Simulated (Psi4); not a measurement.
# Run report: SnH₃S₃F, single-point calculation

SnH₃S₃F, computed with MP2/def2-SVPD, RHF, core potentials def2 (Psi4 1.11).

The geometry comes from this level: PBE0-D4/def2-TZVP.

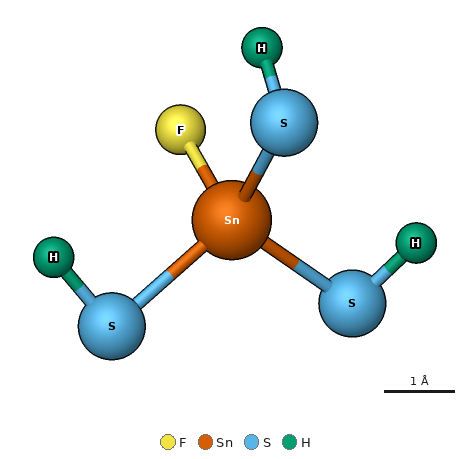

The structure as given in the input (ball-and-stick view, seen at a tilt). Sticks mark near contacts. Bond lengths as drawn: F–Sn 1.92 Å, H–S 1.34 to 1.35 Å and S–Sn 2.37 to 2.38 Å.

**The input (job.py)**
```python
import psi4

psi4.set_memory('1600 MB')
psi4.set_num_threads(1)
psi4.set_output_file('output.dat', False)

m = psi4.geometry("""
F     -1.274200    -0.173600     1.423000
Sn    -0.200200    -0.031600    -0.163800
S      1.972700     0.161000     0.793000
S     -0.856100     1.865300    -1.430000
S     -0.626300    -1.964200    -1.472400
H      1.422500     0.220900     2.019800
H      0.039900     2.642900    -0.796800
H     -0.386100    -2.777800    -0.428500
symmetry c1
""")

options = {'basis': 'def2-SVPD', 'scf_type': 'df', 'num_frozen_docc': 20, 'guess': 'sad'}
psi4.set_options(options)

energy_value = psi4.energy("mp2")
print(f'total energy {energy_value:.8f} hartree = {energy_value * 27.211386:.5f} eV')
for k, v in sorted(psi4.core.scalar_variables().items()):
    print(f'{k:45s} {v:18.10f}')
```

Machine: 1 thread of Intel Xeon (Sapphire Rapids), 16 GiB of memory available, shared host.

Launch command:
```bash
python job.py
```

**Output**
```
Psi4 1.11 release

   => Loading Basis Set <=

    Name: DEF2-SVPD
    Role: ORBITAL
    Keyword: BASIS

    !!!  WARNING: ECP capability is in beta. Please check occupations closely.  !!!

         ---------------------------------------------------------
                                   SCF
                              RHF Reference
                        1 Threads,   1525 MiB Core
         ---------------------------------------------------------

  ==> Geometry <==

    Molecular point group: c1
    Full point group: C1

    Geometry (in Angstrom), charge = 0, multiplicity = 1:

       Center              X                  Y                   Z               Mass
    ------------   -----------------  -----------------  -----------------  -----------------
         F           -1.141961862189    -0.152514868814     1.672101706122    18.998403162730
         SN          -0.067961862189    -0.010514868814     0.085301706122   119.902201630000
         S            2.104938137811     0.182085131186     1.042101706122    31.972071174400
         S           -0.723861862189     1.886385131186    -1.180898293878    31.972071174400
         S           -0.494061862189    -1.943114868814    -1.223298293878    31.972071174400
         H            1.554738137811     0.241985131186     2.268901706122     1.007825032230
         H            0.172138137811     2.663985131186    -0.547698293878     1.007825032230
         H           -0.253861862189    -2.756714868814    -0.179398293878     1.007825032230

  Running in c1 symmetry.

  Rotational constants: A =      0.04736  B =      0.04406  C =      0.03213 [cm^-1]
  Rotational constants: A =   1419.78603  B =   1320.82646  C =    963.26078 [MHz]
  Nuclear repulsion =  507.183482758122864

  Charge       = 0
  Multiplicity = 1
  Electrons    = 82
  Nalpha       = 41
  Nbeta        = 41

  ==> Algorithm <==

  SCF Algorithm Type is DF.
  DIIS enabled.
  MOM disabled.
  Fractional occupation disabled.
  Guess Type is SAD.
  Energy threshold   = 1.00e-08
  Density threshold  = 1.00e-08
  Integral threshold = 1.00e-12

  ==> Primary Basis <==

  Basis Set: DEF2-SVPD
    Blend: DEF2-SVPD
    Number of shells: 66
    Number of basis functions: 160
    Number of Cartesian functions: 171
    Spherical Harmonics?: true
    Max angular momentum: 2

  Core potential: DEF2-SVPD
    Number of shells: 4
    Number of ECP primitives: 18
    Number of ECP core electrons: 28
    Max angular momentum: 3

   => Loading Basis Set <=

    Name: (DEF2-SVPD AUX)
    Role: JKFIT
    Keyword: DF_BASIS_SCF

  ==> Integral Setup <==

  DFHelper Memory: AOs need 0.146 GiB; user supplied 1.118 GiB.
  SCF_SUBTYPE=INCORE selected. In-core MEM_DF algorithm will be used.
  Using in-core AOs.

  ==> MemDFJK: Density-Fitted J/K Matrices <==

    J tasked:                   Yes
    K tasked:                   Yes
    wK tasked:                   No
    Memory [MiB]:              1144
    Algorithm:                 Core
    Schwarz Cutoff:           1E-12
    Mask sparsity (%):       2.9687
    Fitting Condition:        1E-10

   => Auxiliary Basis Set <=

  Basis Set: (DEF2-SVPD AUX)
    Blend: DEF2-UNIVERSAL-JKFIT
    Number of shells: 203
    Number of basis functions: 733
    Number of Cartesian functions: 927
    Spherical Harmonics?: true
    Max angular momentum: 5

  Minimum eigenvalue in the overlap matrix is 3.9816581051E-04.
  Reciprocal condition number of the overlap matrix is 4.9753926559E-05.
    Using symmetric orthogonalization.

  ==> Pre-Iterations <==

  SCF Guess: Superposition of Atomic Densities via on-the-fly atomic UHF (no occupation information).

   -------------------------
    Irrep   Nso     Nmo
   -------------------------
     A        160     160
   -------------------------
    Total     160     160
   -------------------------

  ==> Iterations <==

                           Total Energy        Delta E     RMS |[F,P]|

   @DF-RHF iter SAD: -1505.06988276775155   -1.50507e+03   0.00000e+00
   @DF-RHF iter   1: -1506.66110474399852   -1.59122e+00   3.28749e-03 ADIIS/DIIS
   @DF-RHF iter   2: -1506.77165127344074   -1.10547e-01   1.91613e-03 ADIIS/DIIS
   @DF-RHF iter   3: -1506.80576905503358   -3.41178e-02   3.05078e-04 ADIIS/DIIS
   @DF-RHF iter   4: -1506.80774715972211   -1.97810e-03   1.15873e-04 ADIIS/DIIS
   @DF-RHF iter   5: -1506.80821567963744   -4.68520e-04   2.88794e-05 DIIS
   @DF-RHF iter   6: -1506.80824782284844   -3.21432e-05   8.61978e-06 DIIS
   @DF-RHF iter   7: -1506.80825001720086   -2.19435e-06   1.93767e-06 DIIS
   @DF-RHF iter   8: -1506.80825014900597   -1.31805e-07   5.77350e-07 DIIS
   @DF-RHF iter   9: -1506.80825016126528   -1.22593e-08   1.52889e-07 DIIS
   @DF-RHF iter  10: -1506.80825016238077   -1.11550e-09   3.67140e-08 DIIS
   @DF-RHF iter  11: -1506.80825016244739   -6.66205e-11   1.27992e-08 DIIS
   @DF-RHF iter  12: -1506.80825016245467   -7.27596e-12   4.22075e-09 DIIS
  Energy and wave function converged.

  ==> Post-Iterations <==

    Orbital Energies [Eh]
    ---------------------

    Doubly Occupied:

       1A    -91.957828     2A    -91.957333     3A    -91.957290
       4A    -26.257472     5A     -8.989781     6A     -8.989312
       7A     -8.989294     8A     -6.677224     9A     -6.676754
      10A     -6.676726    11A     -6.676650    12A     -6.676192
      13A     -6.676188    14A     -6.674375    15A     -6.673917
      16A     -6.673871    17A     -5.948228    18A     -4.138636
      19A     -4.138422    20A     -4.138260    21A     -1.524982
      22A     -1.409323    23A     -1.408113    24A     -1.402934
      25A     -1.402498    26A     -1.387434    27A     -0.999825
      28A     -0.974258    29A     -0.973017    30A     -0.691261
      31A     -0.625090    32A     -0.622255    33A     -0.600572
      34A     -0.575391    35A     -0.555914    36A     -0.521715
      37A     -0.462613    38A     -0.448370    39A     -0.411404
      40A     -0.406805    41A     -0.397121

    Virtual:

      42A      0.031065    43A      0.069539    44A      0.075549
      45A      0.080343    46A      0.088954    47A      0.096290
      48A      0.103152    49A      0.105700    50A      0.118329
      51A      0.119638    52A      0.122564    53A      0.126807
      54A      0.138585    55A      0.138818    56A      0.151671
      57A      0.154436    58A      0.171459    59A      0.186490
      60A      0.200463    61A      0.209178    62A      0.217950
      63A      0.239684    64A      0.260830    65A      0.263927
      66A      0.279898    67A      0.297408    68A      0.310784
      69A      0.314692    70A      0.320616    71A      0.328878
      72A      0.332651    73A      0.341202    74A      0.352981
      75A      0.358310    76A      0.362597    77A      0.376875
      78A      0.382283    79A      0.388701    80A      0.395391
      81A      0.400473    82A      0.415984    83A      0.419062
      84A      0.424664    85A      0.435597    86A      0.447671
      87A      0.456017    88A      0.465205    89A      0.477470
      90A      0.490742    91A      0.503007    92A      0.507225
      93A      0.547923    94A      0.577982    95A      0.594259
      96A      0.613415    97A      0.625166    98A      0.634928
      99A      0.647757   100A      0.671851   101A      0.723757
     102A      0.734904   103A      0.811732   104A      0.835348
     105A      0.842396   106A      0.861406   107A      0.910736
     108A      0.916712   109A      0.940603   110A      0.965040
     111A      0.982471   112A      0.988332   113A      1.015081
     114A      1.026745   115A      1.039369   116A      1.044072
     117A      1.046510   118A      1.080695   119A      1.091521
     120A      1.100246   121A      1.107741   122A      1.155908
     123A      1.162913   124A      1.165389   125A      1.205729
     126A      1.221662   127A      1.232532   128A      1.240408
     129A      1.259497   130A      1.275602   131A      1.286223
     132A      1.313082   133A      1.457791   134A      1.465419
     135A      1.471890   136A      1.475255   137A      1.504174
     138A      1.536765   139A      1.824139   140A      1.857272
     141A      1.944010   142A      1.961212   143A      1.967987
     144A      2.018609   145A      2.028477   146A      2.036997
     147A      2.221390   148A      2.266245   149A      2.530640
     150A      2.542569   151A      2.549137   152A      3.770761
     153A      3.778317   154A      3.808147   155A      3.823856
     156A      3.827334   157A     16.060505   158A     16.196988
     159A     16.295028   160A     52.839437

    Final Occupation by Irrep:
              A
    DOCC [    41 ]
    NA   [    41 ]
    NB   [    41 ]

  @DF-RHF Final Energy: -1506.80825016245467

   => Energetics <=

    Nuclear Repulsion Energy =            507.1834827581228637
    One-Electron Energy =               -3177.2941736166540068
    Two-Electron Energy =                1163.3024406960764736
    Total Energy =                      -1506.8082501624546694

Computation Completed

Properties will be evaluated at   0.000000,   0.000000,   0.000000 [a0]

Properties computed using the SCF density matrix

 Multipole Moments:

 ------------------------------------------------------------------------------------
     Multipole            Electronic (a.u.)      Nuclear  (a.u.)        Total (a.u.)
 ------------------------------------------------------------------------------------

 L = 1.  Multiply by 2.5417464519 to convert [e a0] to [Debye]
 Dipole X            :         -6.7603226            7.3556216            0.5952990
 Dipole Y            :         -0.9860250            1.0412027            0.0551777
 Dipole Z            :          6.2531633           -6.2855316           -0.0323683
 Magnitude           :                                                    0.5987263

 ------------------------------------------------------------------------------------

	total time  =          3 seconds =       0.05 minutes

  //>>>>>>>>>>>>>>>>>>>>>>>>>>>>>>>>>>>//
  //               DFMP2               //
  //<<<<<<<<<<<<<<<<<<<<<<<<<<<<<<<<<<<//

   => Loading Basis Set <=

    Name: (DEF2-SVPD AUX)
    Role: RIFIT
    Keyword: DF_BASIS_MP2

	 --------------------------------------------------------
	                          DF-MP2
	      2nd-Order Density-Fitted Moller-Plesset Theory
	              RMP2 Wavefunction,   1 Threads

	 --------------------------------------------------------

   => Auxiliary Basis Set <=

  Basis Set: (DEF2-SVPD AUX)
    Blend: DEF2-SVPD-RI
    Number of shells: 153
    Number of basis functions: 497
    Number of Cartesian functions: 594
    Spherical Harmonics?: true
    Max angular momentum: 4

	 --------------------------------------------------------
	                 NBF =   160, NAUX =   497
	 --------------------------------------------------------
	   CLASS    FOCC     OCC    AOCC    AVIR     VIR    FVIR
	   PAIRS      20      41      21     119     119       0
	 --------------------------------------------------------

	-----------------------------------------------------------
	 ==================> DF-MP2 Energies <====================
	-----------------------------------------------------------
	 Reference Energy          =   -1506.8082501624546694 [Eh]
	 Singles Energy            =      -0.0000000000000000 [Eh]
	 Same-Spin Energy          =      -0.1963154988270995 [Eh]
	 Opposite-Spin Energy      =      -0.5425800854387974 [Eh]
	 Correlation Energy        =      -0.7388955842658970 [Eh]
	 Total Energy              =   -1507.5471457467206164 [Eh]
	-----------------------------------------------------------
	 ================> DF-SCS-MP2 Energies <==================
	-----------------------------------------------------------
	 SCS Same-Spin Scale       =       0.3333333333333333 [-]
	 SCS Opposite-Spin Scale   =       1.2000000000000000 [-]
	 SCS Same-Spin Energy      =      -0.0654384996090332 [Eh]
	 SCS Opposite-Spin Energy  =      -0.6510961025265569 [Eh]
	 SCS Correlation Energy    =      -0.7165346021355901 [Eh]
	 SCS Total Energy          =   -1507.5247847645903221 [Eh]
	-----------------------------------------------------------

	total time  =          1 seconds =       0.02 minutes
```

**Standard output**
```
total energy -1507.54714575 hartree = -41022.44730 eV
CURRENT CORRELATION ENERGY                         -0.7388955843
CURRENT ENERGY                                  -1507.5471457467
CURRENT REFERENCE ENERGY                        -1506.8082501625
CUSTOM SCS-MP2 CORRELATION ENERGY                  -0.7165346021
CUSTOM SCS-MP2 TOTAL ENERGY                     -1507.5247847646
DD SOLVATION ENERGY                                 0.0000000000
HF KINETIC ENERGY                                1375.6538068107
HF POTENTIAL ENERGY                             -2882.4620569731
HF TOTAL ENERGY                                 -1506.8082501625
HF VIRIAL RATIO                                     2.0953397161
MP2 CORRELATION ENERGY                             -0.7388955843
MP2 DOUBLES ENERGY                                 -0.7388955843
MP2 OPPOSITE-SPIN CORRELATION ENERGY               -0.5425800854
MP2 SAME-SPIN CORRELATION ENERGY                   -0.1963154988
MP2 SINGLES ENERGY                                 -0.0000000000
MP2 TOTAL ENERGY                                -1507.5471457467
NUCLEAR REPULSION ENERGY                          507.1834827581
ONE-ELECTRON ENERGY                             -3177.2941736167
PCM POLARIZATION ENERGY                             0.0000000000
PE ENERGY                                           0.0000000000
SCF ITERATION ENERGY                            -1506.8082501625
SCF ITERATIONS                                     12.0000000000
SCF TOTAL ENERGY                                -1506.8082501625
SCS-MP2 CORRELATION ENERGY                         -0.7165346021
SCS-MP2 TOTAL ENERGY                            -1507.5247847646
TWO-ELECTRON ENERGY                              1163.3024406961
```

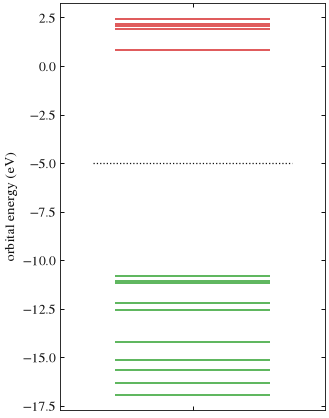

Orbital energies near the frontier (SCF reference); the dotted line parts filled from empty levels, and levels within 0.02 eV of each other stand side by side. Highest filled −10.81 eV, lowest empty 0.85 eV, 11.66 eV apart.

**Key numbers**

```tsv
quantity	value
outcome	converged
total energy	−1507.547146 hartree
SCF energy	−1506.808250 hartree
MP2 energy	−1507.547146 hartree
correlation energy	−0.738896 hartree
basis functions	160
HOMO of the SCF reference	−10.81 eV
LUMO of the SCF reference	0.85 eV
wall time	5.1 s
peak memory	0.38 GiB
```
